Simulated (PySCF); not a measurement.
**One shape, several levels: CH3FMgO (SMILES C[O][Mg][F])**

Aim: a comparison of 6 runs (HF/3-21G, HF/def2-SVP, B3LYP/6-31G*, wB97X/def2-SVP, MP2/6-31G*) of CH3FMgO. 

Program for the calculation: PySCF 2.14.0.

## (1) The molecule

CH3FMgO: 7 atoms, total charge 0, spin state singlet. As SMILES, `C[O][Mg][F]`. The coordinates come from a PBE0-D4/def2-TZVP relaxation.

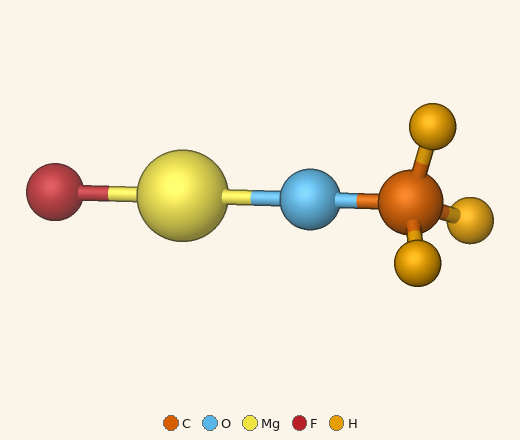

Viewed from a chosen angle; carbon orange, oxygen blue, magnesium yellow, fluorine red, hydrogen amber.

## (2) Energy and forces at HF/3-21G (run 1)

The input, geometry.xyz:

```xyz
7
CH3FMgO
C      0.037100     1.151300     0.108000
O      0.003500    -0.219500    -0.025400
Mg    -0.038900    -1.961400    -0.198500
F     -0.081300    -3.703000    -0.371700
H     -0.803400     1.630300    -0.413600
H     -0.017500     1.457700     1.162100
H      0.961800     1.576700    -0.306600
```

The input, run.py:

```python
from pyscf import gto, scf

system = gto.Mole()
system.atom = 'geometry.xyz'
system.charge = 0
system.basis = '3-21g'
system.spin = 0
system.max_memory = 1860
system.verbose = 4
system.build()

mf = scf.RHF(system)
mf.conv_tol = 1e-10
mf.kernel()
if not mf.converged:
    mf = mf.newton().run(mf.mo_coeff, mf.mo_occ)

e_tot = mf.e_tot
print(f'total energy: {e_tot:.8f} hartree')
grad = mf.nuc_grad_method().kernel()
mf.analyze()
```

On the command line:

```bash
$ OMP_NUM_THREADS=1 python run.py
```

Output:

```text
PySCF version 2.14.0

[... 79 lines left out ...]
One-electron Energy =                 -839.159643771883566
[... 8 lines left out ...]
MO #4   energy= -11.194262986812   occ= 2
[... 6 lines left out ...]
MO #11  energy= -0.878771440912536 occ= 2
[... 6 lines left out ...]
MO #18  energy= -0.384270086263973 occ= 2
[... 6 lines left out ...]
MO #25  energy= 0.331392859055399  occ= 0
[... 6 lines left out ...]
MO #32  energy= 1.00321755689677   occ= 0
[... 6 lines left out ...]
MO #39  energy= 1.96610841081577   occ= 0
[... 6 lines left out ...]
MO #46  energy= 3.87975003352127   occ= 0
[... 56 lines left out ...]
Dipole moment(X, Y, Z, Debye):  0.04321,  1.76461,  0.17307
```

Wall time 3.3 s (1 thread of Intel Xeon at 2.50GHz (Skylake/Cascade Lake), shared host); peak memory 0.12 GiB.

## (3) Energy and forces at HF/def2-SVP (run 2)

The input, input.xyz:

```xyz
7
CH3FMgO
C      0.037100     1.151300     0.108000
O      0.003500    -0.219500    -0.025400
Mg    -0.038900    -1.961400    -0.198500
F     -0.081300    -3.703000    -0.371700
H     -0.803400     1.630300    -0.413600
H     -0.017500     1.457700     1.162100
H      0.961800     1.576700    -0.306600
```

The input, run.py:

```python
from pyscf import gto

mol = gto.M(
    atom='input.xyz',
    verbose=4,
    basis='def2-svp',
    charge=0,
    max_memory=1860,
)

mf = mol.RHF()
mf.conv_tol = 1e-10
mf.kernel()
if not mf.converged:
    mf = mf.newton().run(mf.mo_coeff, mf.mo_occ)

energy = mf.e_tot
print('Final energy', energy)
grad = mf.nuc_grad_method().kernel()
mf.analyze()
```

On the command line:

```bash
$ OMP_NUM_THREADS=1 python run.py
```

Output:

```text
PySCF version 2.14.0

[... 79 lines left out ...]
Total Energy =                        -413.383418266185231
[... 11 lines left out ...]
MO #5   energy= -3.79887535160991  occ= 2
[... 9 lines left out ...]
MO #15  energy= -0.578050939138432 occ= 2
[... 9 lines left out ...]
MO #25  energy= 0.250407880667777  occ= 0
[... 9 lines left out ...]
MO #35  energy= 0.549025132692869  occ= 0
[... 9 lines left out ...]
MO #45  energy= 1.33541061633411   occ= 0
[... 9 lines left out ...]
MO #55  energy= 2.02394610674946   occ= 0
[... 9 lines left out ...]
MO #65  energy= 3.03409107763647   occ= 0
[... 9 lines left out ...]
MO #75  energy= 3.80054897924653   occ= 0
[... 85 lines left out ...]
Dipole moment(X, Y, Z, Debye):  0.04530,  1.85136,  0.18193
```

It took 8.1 s on 1 thread of Intel Xeon at 2.50GHz (Skylake/Cascade Lake), shared host; peak memory 0.15 GiB.

Runs 3 to 5 aren't shown in full; the table further down has their settings and results.

## (4) Energy and forces at MP2/6-31G(d) (spherical functions) (run 6)

input.xyz is that of step 3.

The input, calc.py:

```python
from pyscf import gto, mp

molecule = gto.M(
    atom='input.xyz',
    verbose=4,
    max_memory=1860,
    basis='6-31g*',
    spin=0,
)

myscf = molecule.RHF()
myscf.conv_tol = 1e-10
myscf.kernel()
if not myscf.converged:
    myscf = myscf.newton().run(myscf.mo_coeff, myscf.mo_occ)

pt = mp.MP2(myscf, frozen=4).run()
e_final = pt.e_tot
print('E = %.10f Eh' % e_final)
grad = pt.nuc_grad_method().kernel()
myscf.analyze()
```

On the command line:

```bash
$ OMP_NUM_THREADS=1 python calc.py
```

Output:

```text
PySCF version 2.14.0

[... 63 lines left out ...]
converged SCF energy = -413.599026458322
[... 30 lines left out ...]
MO #3   energy= -20.5012149336126  occ= 2
[... 8 lines left out ...]
MO #12  energy= -0.596534099206459 occ= 2
[... 8 lines left out ...]
MO #21  energy= 0.0840465008595696 occ= 0
[... 8 lines left out ...]
MO #30  energy= 0.402918117244447  occ= 0
[... 8 lines left out ...]
MO #39  energy= 0.8810394145309    occ= 0
[... 8 lines left out ...]
MO #48  energy= 1.71209091388791   occ= 0
[... 8 lines left out ...]
MO #57  energy= 2.22638081608868   occ= 0
[... 8 lines left out ...]
MO #66  energy= 3.17286324083439   occ= 0
[... 76 lines left out ...]
Dipole moment(X, Y, Z, Debye):  0.04037,  1.64997,  0.16232
```

It took 14 s on 1 thread of Intel Xeon at 2.50GHz (Skylake/Cascade Lake), shared host; peak memory 0.31 GiB.

## (5) Overview of the runs

| run | level | integration grid | Cartesian functions | energy (Eh) | dipole moment (D) of the reference | HOMO energy (eV) | LUMO energy (eV) | wall time |
| --- | --- | --- | --- | --- | --- | --- | --- | --- |
| 1 | HF/3-21G | – | no | -411.305988 | 1.77 | -10.46 | 1.63 | 3.3 s |
| 2 | HF/def2-SVP | – | no | -413.383418 | 1.86 | -11.23 | 0.80 | 8.1 s |
| 3 | B3LYP/6-31G* (spherical functions) | 5 | no | -415.144316 | 1.51 | -6.85 | -1.50 | 32 s |
| 4 | B3LYP/6-31G* (Cartesian functions) | 5 | yes | -415.148451 | 1.49 | -6.84 | -1.49 | 36 s |
| 5 | wB97X/def2-SVP | 5 | no | -414.860740 | 1.71 | -9.81 | 0.45 | 45 s |
| 6 | MP2/6-31G* (spherical functions) | – | no | -414.113998 | 1.66 | -11.05 | 1.19 | 14 s |

## (6) Results

```
                                          quantity          value
                               run 6: total energy  -414.11400 Eh
       run 6: dipole moment (Hartree–Fock density)         1.66 D
        run 6: HOMO energy (Hartree–Fock orbitals)      -11.05 eV
        run 6: LUMO energy (Hartree–Fock orbitals)        1.19 eV
      run 6: HOMO–LUMO gap (Hartree–Fock orbitals)       12.24 eV
run 6: correlation energy (4 core orbitals frozen)     -515.0 mEh
                   run 6: largest force on an atom     0.685 eV/Å
```

What this shows: Over runs 1, 2, 3, 4, 5 the dipole moment (its size) runs from 1.49 D (B3LYP/6-31G*) to 1.86 D (HF/def2-SVP). The two ends differ in method and basis. Over runs 1, 2, 3, 4, 5 the HOMO–LUMO gap runs from 5.34 eV (B3LYP/6-31G*) to 12.08 eV (HF/3-21G). Totals of different functionals can't be ranked against each other. All runs together took 2.3 min, the longest 45 s.
